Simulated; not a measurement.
**SeF₅+: energies up the ladder**

Aim: energies up the ladder, for SeF₅+, with the cost of each level. Charge +1.

Program: an electronic-structure code. Level of theory: the levels named in each step. These are calculated values, not measurements.

## Step 1: The starting structure

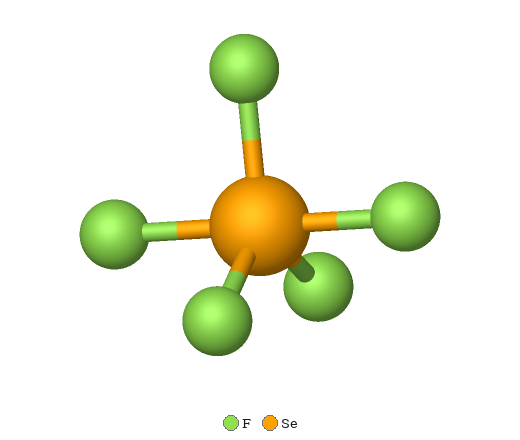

The starting structure, seen from a chosen angle (fluorine green, selenium orange).

Coordinates:

```xyz
6

F    -1.1293    0.3950   -1.1596
Se    0.0001    0.0000    0.0000
F     1.6236    0.1954   -0.3190
F    -0.4946   -0.5899    1.4776
F     0.0693   -1.5444   -0.5935
F    -0.0693    1.5444    0.5935
```

## Step 2: A rough first relaxation, PBE-D4/def2-SVP

input.yaml reads:

```yaml
crystal:
  periodic: [false, false, false]
  atoms:
    - { symbol: F, position_ang: [-1.12925, 0.39501, -1.15958] }
    - { symbol: Se, position_ang: [0.00011, -3.0e-05, 4.0e-05] }
    - { symbol: F, position_ang: [1.62357, 0.19537, -0.31895] }
    - { symbol: F, position_ang: [-0.49456, -0.58993, 1.47759] }
    - { symbol: F, position_ang: [0.06935, -1.54439, -0.59351] }
    - { symbol: F, position_ang: [-0.06934, 1.5444, 0.59348] }
total_charge: 1
basis:
  gaussian: { orbitals: def2-SVP }
hamiltonian:
  xc: pbe
  dispersion: d4
relax:
  f_tol: 0.03
  max_steps: 200
```

Launch:

```bash
dft run input.yaml --threads 4 --pin off --max-ram 10240MiB --backend cpu --events-out ev --progress --plain --runs-dir out
```

Log, shortened:

```text
Warning: RAYON_NUM_THREADS=4 ignored (pool sized by the plan → 4); use --threads N
[...]
Functional definition: PBE
[...]
1086 factors; their error is unknown
[...]
mean field -78879.35950644 eV, -2898.7629955114 hartree, gradient 3.4e-5 eV, S^2 0.000000; 0 other end points of the search recorded, 0 dependent functions left out
[...]
reference -78879.35951850 eV, -2898.7629959547 hartree; 39, 39 occupied and 63, 63 virtual orbitals, 1086 factors
relax step   1: F+E_penalty+E_count = -78879.47446581 eV  Δ(F+E_penalty+E_count) = +0.000e0 eV  max|allowed force component| = 1.836e0 eV/Å  Δτ_max = 0.0000 Å  (26 SCF iters, accepted)
[...]
relax step   3: F+E_penalty+E_count = -78879.62431508 eV  Δ(F+E_penalty+E_count) = -3.830e-2 eV  max|allowed force component| = 7.880e-2 eV/Å  Δτ_max = 0.0248 Å  (26 SCF iters, accepted)
[...]
relax step   4: F+E_penalty+E_count = -78879.62459220 eV  Δ(F+E_penalty+E_count) = -2.771e-4 eV  max|allowed force component| = 1.616e-3 eV/Å  Δτ_max = 0.0027 Å  (28 SCF iters, accepted)
1086 factors; their error is unknown
[...]
mean field -78879.51093744 eV, -2898.7685604983 hartree, gradient 2.9e-5 eV, S^2 0.000000; 1 other end points of the search recorded, 0 dependent functions left out
[...]
reference -78879.51094932 eV, -2898.7685609347 hartree; 39, 39 occupied and 63, 63 virtual orbitals, 1086 factors
Total energy: -78879.62460408 eV, -2898.7727376699 hartree
Atom 0 at    -1.150588     0.402374    -1.181386 Å, force    -0.000829     0.000226    -0.000676 eV/Å
Atom 1 at     0.000008     0.000050    -0.000094 Å, force     0.000098    -0.000002     0.000016 eV/Å
Atom 2 at     1.654155     0.199057    -0.324829 Å, force     0.001012     0.000094    -0.000133 eV/Å
Atom 3 at    -0.503809    -0.601045     1.505283 Å, force    -0.000355    -0.000351     0.000881 eV/Å
Atom 4 at     0.071583    -1.594169    -0.612561 Å, force    -0.000032     0.001616     0.000570 eV/Å
Atom 5 at    -0.071469     1.594163     0.612658 Å, force     0.000106    -0.001583    -0.000658 eV/Å
Dipole moment:     0.000040    -0.000030     0.000083 e Å
```

Wall time 4.2 s (4 threads of Intel Xeon at 2.60GHz (Ice Lake), shared host); peak memory 0.17 GiB.

Relaxation path:

```csv
step,E - E(step 1) (eV),largest force component (eV/Å)
1,0.0000,1.8361
2,-0.1116,0.8780
3,-0.1498,0.0788
4,-0.1501,0.0016
```

Step 1 is the start.

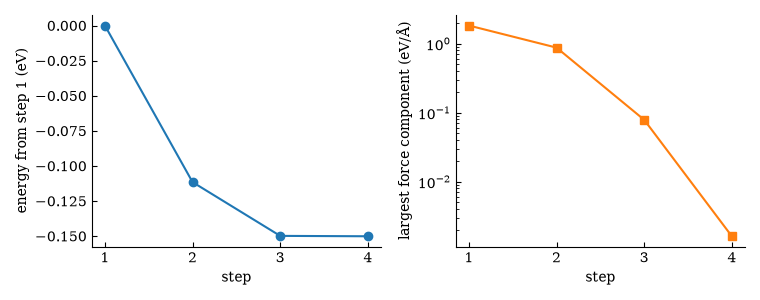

Energy and largest force along the relaxation.

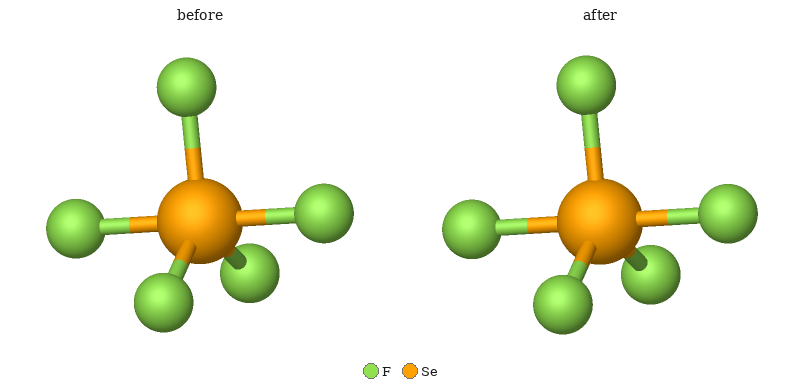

The structure before (left) and after (right) the relaxation, drawn at the same scale.

Before: Bond lengths: F1–Se2 1.666 Å, Se2–F3 1.666 Å, Se2–F4 1.666 Å, Se2–F5 1.656 Å, Se2–F6 1.656 Å. Angles: F1–Se2–F3 120.0°, F1–Se2–F4 120.0°, F1–Se2–F5 90.0°, F1–Se2–F6 90.0°, F3–Se2–F4 120.0°, F3–Se2–F5 90.0°, F3–Se2–F6 90.0°, F4–Se2–F5 90.0°, F4–Se2–F6 90.0°, F5–Se2–F6 180.0°.

After: Bond lengths: F1–Se2 1.697 Å, Se2–F3 1.697 Å, Se2–F4 1.697 Å, Se2–F5 1.709 Å, Se2–F6 1.709 Å. Angles: F1–Se2–F3 120.0°, F1–Se2–F4 120.0°, F1–Se2–F5 90.0°, F1–Se2–F6 90.0°, F3–Se2–F4 120.0°, F3–Se2–F5 90.0°, F3–Se2–F6 90.0°, F4–Se2–F5 90.0°, F4–Se2–F6 90.0°, F5–Se2–F6 180.0°.

## Step 3: Relaxation, PBE0-D4/def2-TZVPP

input.yaml reads:

```yaml
crystal:
  periodic: [false, false, false]
  atoms:
    - { symbol: F, position_ang: [-1.15058819, 0.40237362, -1.18138593] }
    - { symbol: Se, position_ang: [7.84e-06, 4.962e-05, -9.406e-05] }
    - { symbol: F, position_ang: [1.65415529, 0.19905712, -0.32482945] }
    - { symbol: F, position_ang: [-0.50380933, -0.60104458, 1.50528257] }
    - { symbol: F, position_ang: [0.07158346, -1.59416926, -0.61256064] }
    - { symbol: F, position_ang: [-0.07146906, 1.59416349, 0.61265751] }
total_charge: 1
basis:
  gaussian: { orbitals: def2-TZVPP }
hamiltonian:
  xc: pbe0
  dispersion: d4
relax:
  f_tol: 0.002
  max_steps: 150
```

Launch:

```bash
dft run input.yaml --threads 4 --pin off --max-ram 10240MiB --backend cpu --events-out ev --progress --plain --runs-dir out
```

Log, shortened:

```text
Warning: RAYON_NUM_THREADS=4 ignored (pool sized by the plan → 4); use --threads N
[...]
Functional definition: PBE0
[...]
1192 factors; their error is unknown
[...]
mean field -78906.26061226 eV, -2899.7515929160 hartree, gradient 2.3e-5 eV, S^2 0.000000; 0 other end points of the search recorded, 0 dependent functions left out
[...]
reference -78906.26062731 eV, -2899.7515934691 hartree; 39, 39 occupied and 164, 164 virtual orbitals, 1192 factors
relax step   1: F+E_penalty+E_count = -78906.35463310 eV  Δ(F+E_penalty+E_count) = +0.000e0 eV  max|allowed force component| = 1.889e0 eV/Å  Δτ_max = 0.0000 Å  (31 SCF iters, accepted)
[...]
relax step   4: F+E_penalty+E_count = -78906.61714068 eV  Δ(F+E_penalty+E_count) = -1.063e-3 eV  max|allowed force component| = 4.384e-2 eV/Å  Δτ_max = 0.0048 Å  (33 SCF iters, accepted)
[...]
relax step   5: F+E_penalty+E_count = -78906.61723494 eV  Δ(F+E_penalty+E_count) = -9.426e-5 eV  max|allowed force component| = 3.171e-4 eV/Å  Δτ_max = 0.0011 Å  (34 SCF iters, accepted)
1192 factors; their error is unknown
[...]
mean field -78906.52198792 eV, -2899.7611982945 hartree, gradient 1.1e-5 eV, S^2 0.000000; 1 other end points of the search recorded, 0 dependent functions left out
[...]
reference -78906.52200280 eV, -2899.7611988415 hartree; 39, 39 occupied and 164, 164 virtual orbitals, 1192 factors
Total energy: -78906.61724983 eV, -2899.7646991049 hartree
Atom 0 at    -1.112590     0.389051    -1.142280 Å, force    -0.000044    -0.000050     0.000124 eV/Å
Atom 1 at    -0.000006     0.000061    -0.000125 Å, force    -0.000058     0.000050    -0.000138 eV/Å
Atom 2 at     1.599453     0.192411    -0.313922 Å, force    -0.000020    -0.000123     0.000317 eV/Å
Atom 3 at    -0.487026    -0.581151     1.455473 Å, force     0.000228     0.000025    -0.000039 eV/Å
Atom 4 at     0.069479    -1.547965    -0.594904 Å, force    -0.000061     0.000248    -0.000056 eV/Å
Atom 5 at    -0.069430     1.548023     0.594828 Å, force    -0.000044    -0.000151    -0.000209 eV/Å
Dipole moment:     0.000019    -0.000012     0.000035 e Å
```

It took 14 s on 4 threads of Intel Xeon at 2.60GHz (Ice Lake), shared host; peak memory 0.61 GiB.

The steps of the relaxation:

| step | energy from step 1 (eV) | largest force component (eV/Å) |
| --- | --- | --- |
| 1 | 0.0000 | 1.8892 |
| 2 | -0.2014 | 0.9765 |
| 3 | -0.2614 | 0.1486 |
| 4 | -0.2625 | 0.0438 |
| 5 | -0.2626 | 0.0003 |

Step 1 is the start.

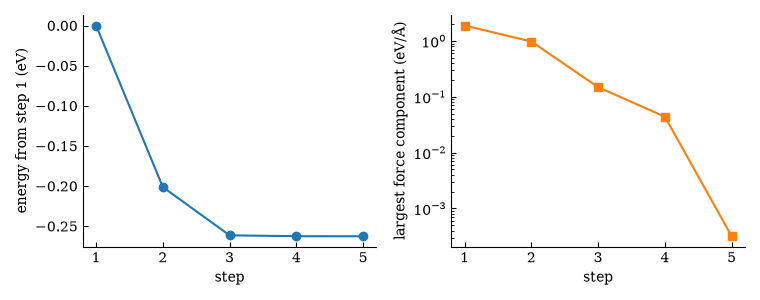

Energy and largest force along the relaxation.

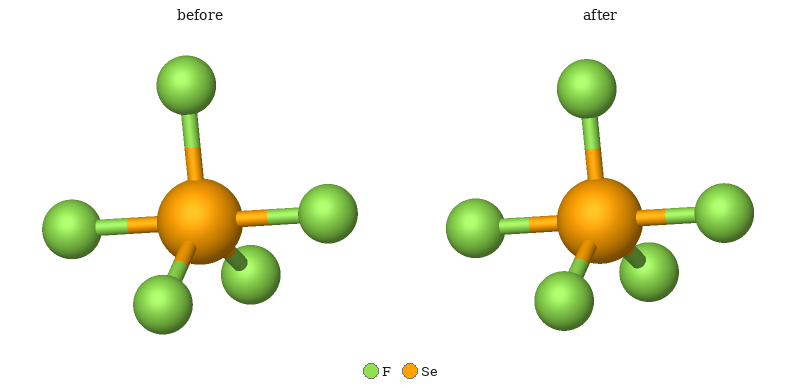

Before and after, at one scale.

Before: Bond lengths: F1–Se2 1.697 Å, Se2–F3 1.697 Å, Se2–F4 1.697 Å, Se2–F5 1.709 Å, Se2–F6 1.709 Å. Angles: F1–Se2–F3 120.0°, F1–Se2–F4 120.0°, F1–Se2–F5 90.0°, F1–Se2–F6 90.0°, F3–Se2–F4 120.0°, F3–Se2–F5 90.0°, F3–Se2–F6 90.0°, F4–Se2–F5 90.0°, F4–Se2–F6 90.0°, F5–Se2–F6 180.0°.

After: Bond lengths: F1–Se2 1.641 Å, Se2–F3 1.641 Å, Se2–F4 1.641 Å, Se2–F5 1.660 Å, Se2–F6 1.660 Å. Angles: F1–Se2–F3 120.0°, F1–Se2–F4 120.0°, F1–Se2–F5 90.0°, F1–Se2–F6 90.0°, F3–Se2–F4 120.0°, F3–Se2–F5 90.0°, F3–Se2–F6 90.0°, F4–Se2–F5 90.0°, F4–Se2–F6 90.0°, F5–Se2–F6 180.0°.

## Step 4: Frequencies, PBE0-D4/def2-TZVPP

input.yaml reads:

```yaml
crystal:
  periodic: [false, false, false]
  atoms:
    - { symbol: F, position_ang: [-1.11258993, 0.38905062, -1.1422796] }
    - { symbol: Se, position_ang: [-5.7e-06, 6.105e-05, -0.00012531] }
    - { symbol: F, position_ang: [1.59945317, 0.19241127, -0.31392213] }
    - { symbol: F, position_ang: [-0.48702615, -0.58115063, 1.45547287] }
    - { symbol: F, position_ang: [0.06947892, -1.54796546, -0.59490391] }
    - { symbol: F, position_ang: [-0.06943031, 1.54802315, 0.59482807] }
total_charge: 1
basis:
  gaussian: { orbitals: def2-TZVPP }
hamiltonian:
  xc: pbe0
  dispersion: d4
phonons: {}
```

Launch:

```bash
dft run input.yaml --threads 4 --pin off --max-ram 10240MiB --backend cpu --events-out ev --progress --plain --runs-dir out
```

Log, shortened:

```text
Warning: RAYON_NUM_THREADS=4 ignored (pool sized by the plan → 4); use --threads N
[...]
Functional definition: PBE0
[...]
1192 factors; their error is unknown
[...]
mean field -78906.52198792 eV, -2899.7611982945 hartree, gradient 4.9e-5 eV, S^2 0.000000; 0 other end points of the search recorded, 0 dependent functions left out
[...]
reference -78906.52200280 eV, -2899.7611988415 hartree; 39, 39 occupied and 164, 164 virtual orbitals, 1192 factors
[...]
1192 factors; their error is unknown
mean field -78906.52192772 eV, -2899.7611960823 hartree, gradient 2.1e-6 eV, S^2 0.000000; 0 other end points of the search recorded, 0 dependent functions left out
[...]
reference -78906.52194261 eV, -2899.7611966293 hartree; 39, 39 occupied and 164, 164 virtual orbitals, 1192 factors
[...]
1192 factors; their error is unknown
[...]
reference -78906.52197700 eV, -2899.7611978930 hartree; 39, 39 occupied and 164, 164 virtual orbitals, 1192 factors
Total energy: -78906.61724983 eV, -2899.7646991049 hartree
Atom 0 at    -1.112590     0.389051    -1.142280 Å, force    -0.000045    -0.000049     0.000123 eV/Å
Atom 1 at    -0.000006     0.000061    -0.000125 Å, force    -0.000058     0.000050    -0.000138 eV/Å
Atom 2 at     1.599453     0.192411    -0.313922 Å, force    -0.000019    -0.000123     0.000317 eV/Å
Atom 3 at    -0.487026    -0.581151     1.455473 Å, force     0.000227     0.000025    -0.000038 eV/Å
Atom 4 at     0.069479    -1.547965    -0.594904 Å, force    -0.000061     0.000247    -0.000057 eV/Å
Atom 5 at    -0.069430     1.548023     0.594828 Å, force    -0.000044    -0.000149    -0.000209 eV/Å
Dipole moment:     0.000019    -0.000012     0.000035 e Å
Vibrations: 134.30 134.54 387.48 387.50 415.93 415.98 428.01 723.74 766.40 853.69 865.52 865.55 cm⁻¹, zero-point energy 0.395425 eV
```

It took 41 s on 4 threads of Intel Xeon at 2.60GHz (Ice Lake), shared host; peak memory 0.59 GiB.

Harmonic frequencies (cm⁻¹; negative: imaginary): 134, 135, 387, 388, 416, 416, 428, 724, 766, 854, 866, 866.

## Step 5: Single point, PBE-D4/def2-TZVPP

input.yaml: that of step 4 with these lines changed.

```diff
@@ -13,4 +13,3 @@
 hamiltonian:
-  xc: pbe0
+  xc: pbe
   dispersion: d4
-phonons: {}
```

Launch:

```bash
dft run input.yaml --threads 4 --pin off --max-ram 10240MiB --backend cpu --events-out ev --progress --plain --runs-dir out
```

Log:

```text
Warning: RAYON_NUM_THREADS=4 ignored (pool sized by the plan → 4); use --threads N
Engine: dft, x86_64-unknown-linux-gnu
Functional definition: PBE
  parameter kappa = 0.804
  parameter beta = 0.06672455060314922
  exchange = pbe_x(kappa = kappa, mu = beta*pi^2/3)
  correlation = pbe_c(beta = beta)
1167 factors; their error is unknown
mean field evaluation 1: about -78890.7083 eV, gradient 1.1e2 eV
mean field evaluation 2: about -78841.4995 eV, gradient 2.2e2 eV
mean field evaluation 4: about -78904.8952 eV, gradient 1.5e1 eV
mean field evaluation 8: about -78905.1769 eV, gradient 1.8e-1 eV
mean field evaluation 16: about -78905.1769 eV, gradient 8.2e-5 eV
mean field -78905.17688812 eV, -2899.7117667885 hartree, gradient 8.2e-5 eV, S^2 0.000000; 0 other end points of the search recorded, 0 dependent functions left out
reference -78905.17690839 eV, -2899.7117675335 hartree; 39, 39 occupied and 164, 164 virtual orbitals, 1167 factors
Total energy: -78905.29231488 eV, -2899.7160086436 hartree
```

Wall time 1.1 s (4 threads of Intel Xeon at 2.60GHz (Ice Lake), shared host); peak memory 0.26 GiB.

## Step 6: Single point, r2SCAN-D4/def2-TZVPP

input.yaml: that of step 5 with these lines changed.

```diff
@@ -13,3 +13,3 @@
 hamiltonian:
-  xc: pbe
+  xc: r2scan
   dispersion: d4
```

Launch:

```bash
dft run input.yaml --threads 4 --pin off --max-ram 10240MiB --backend cpu --events-out ev --progress --plain --runs-dir out
```

Log:

```text
Warning: RAYON_NUM_THREADS=4 ignored (pool sized by the plan → 4); use --threads N
Engine: dft, x86_64-unknown-linux-gnu
Functional definition: r2SCAN
  parameter k0 = 0.174
  parameter k1 = 0.065
  parameter a1 = 4.9479
  exchange = r2scan_x(k0 = k0, k1 = k1, a1 = a1)
  correlation = r2scan_c
1167 factors; their error is unknown
mean field evaluation 1: about -78908.8977 eV, gradient 1.0e2 eV
mean field evaluation 2: about -78875.5789 eV, gradient 1.9e2 eV
mean field evaluation 4: about -78921.5863 eV, gradient 8.3e0 eV
mean field evaluation 8: about -78921.6538 eV, gradient 2.5e-1 eV
mean field evaluation 16: about -78921.6539 eV, gradient 6.9e-5 eV
mean field -78921.65387502 eV, -2900.3172848886 hartree, gradient 6.9e-5 eV, S^2 0.000000; 0 other end points of the search recorded, 0 dependent functions left out
reference -78921.65387972 eV, -2900.3172850613 hartree; 39, 39 occupied and 164, 164 virtual orbitals, 1167 factors
Total energy: -78921.68023245 eV, -2900.3182535063 hartree
```

Run time: 2.1 s. Hardware: 4 threads of Intel Xeon at 2.60GHz (Ice Lake), shared host; peak memory 0.29 GiB.

[end of part 1 of 2]
